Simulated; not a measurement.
# Run report: CH5MoNOS2, single-point calculation

- system: CH5MoNOS2, SMILES C[O][Mo]([NH2])(=[S])=[S]
- method: RKS wB97M-V/def2-TZVPP

The geometry comes from this level: PBE0-D4/def2-TZVP.

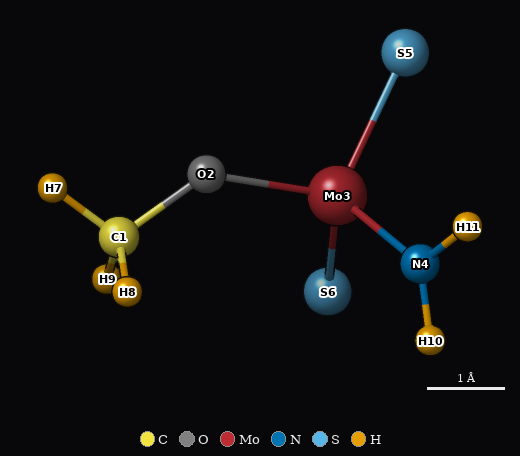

The structure as given in the input (ball-and-stick view, seen at a tilt; atoms are numbered from 1 in the order of the input). Sticks mark near contacts. Bond lengths as drawn: C–H 1.09 Å, C–O 1.41 Å, H–N 1.01 Å, Mo–N 1.91 Å, Mo–O 1.85 Å and Mo–S 2.11 Å.

**Input**
```yaml
crystal:
  periodic: [false, false, false]
  atoms:
    - {symbol: C, position_ang: [-0.523410, -1.172795, 1.554478]}
    - {symbol: O, position_ang: [0.512298, -0.477001, 0.907772]}
    - {symbol: Mo, position_ang: [0.537789, 0.925312, -0.293731]}
    - {symbol: N, position_ang: [0.226656, 0.289593, -2.068880]}
    - {symbol: S, position_ang: [2.424323, 1.860884, -0.232585]}
    - {symbol: S, position_ang: [-1.023386, 2.250591, 0.195662]}
    - {symbol: H, position_ang: [-0.092744, -1.741314, 2.382212]}
    - {symbol: H, position_ang: [-1.006503, -1.867855, 0.860718]}
    - {symbol: H, position_ang: [-1.272750, -0.475576, 1.942114]}
    - {symbol: H, position_ang: [-0.682801, 0.275594, -2.505362]}
    - {symbol: H, position_ang: [0.965829, 0.075566, -2.721698]}
basis:
  gaussian: {orbitals: def2-TZVPP}
hamiltonian: {xc: {name: wB97M-V}}
accuracy: high
multiplicity: 3
output: {forces: true}
```

Run on 4 threads of Arm Neoverse V1, 23 GiB of memory available, shared host.

Command:
```bash
dft run in.yaml --threads 4 --pin off --events-out ev --progress --plain --max-ram 11315MiB
```

**The program's output**
```
Error: YAML parse error: error: line 19 column 1: unknown field `multiplicity`, expected one of crystal, accuracy, basis, kpoints, hamiltonian, magnetization, projection, total_charge, correlation, batch, efield, external_charges, scf, relax, neb, saddle, md, ramp, phonons, dielectric, real_time, elastic, magnetic_configurations, gw, evaluate, workflow, output, checkpoint, execution
  --> <input>:19:1
   |
17 | hamiltonian: {xc: {name: wB97M-V}}
18 | accuracy: high
19 | multiplicity: 3
   | ^ unknown field `multiplicity`, expected one of crystal, accuracy, basis, kpoints, hamiltonian, magnetization, projection, total_charge, correlation, batch, efield, external_charges, scf, relax, neb, saddle, md, ramp, phonons, dielectric, real_time, elastic, magnetic_configurations, gw, evaluate, workflow, output, checkpoint, execution
20 | output: {forces: true}
   |
```

**Outcome**

| quantity | value |
| --- | --- |
| outcome | refused by the program |

**Diagnosis**

The input was spoiled on purpose: key. The program refused the input: “YAML parse error: error: line 19 column 1: unknown field `multiplicity`, expected one of crystal, accuracy, basis, kpoints, hamiltonian, magnetization, projection, total_charge, correlation, batch, efield, external_charges, scf, relax, neb, saddle, md, ramp, phonons, dielectric, real_time, elastic, …”

The run behind this (11 atoms in its input) lasted 0.05 s of wall time on 4 threads of Arm Neoverse V1. The machine was shared, and the program was a development build.
